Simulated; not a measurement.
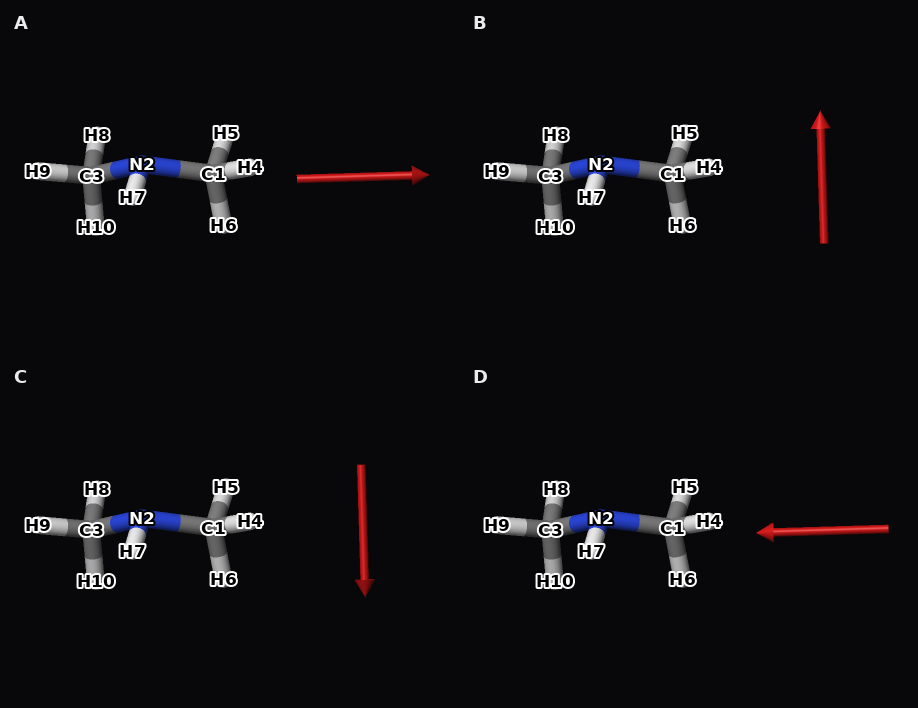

The same molecule four times, each with an arrow. The geometry was computed by an optimisation with PBE0-D4/def2-TZVP. No frequency run is at hand to confirm it as a minimum. Level of theory: RKS PBE0-D4/def2-TZVP.

Which arrow points along the dipole moment, from the negative to the positive end?

C. The dipole moment is 0.96 D; it points from the side of H5, H8 to the side of H6, H10 (the outermost atoms at the two ends).

Time and hardware: the PBE0-D4/def2-TZVP relaxation behind this (10 atoms in its input) took 2 s of wall time on 4 threads of AMD EPYC 9R45. The host was shared, so the time is rough. The program was a development build.
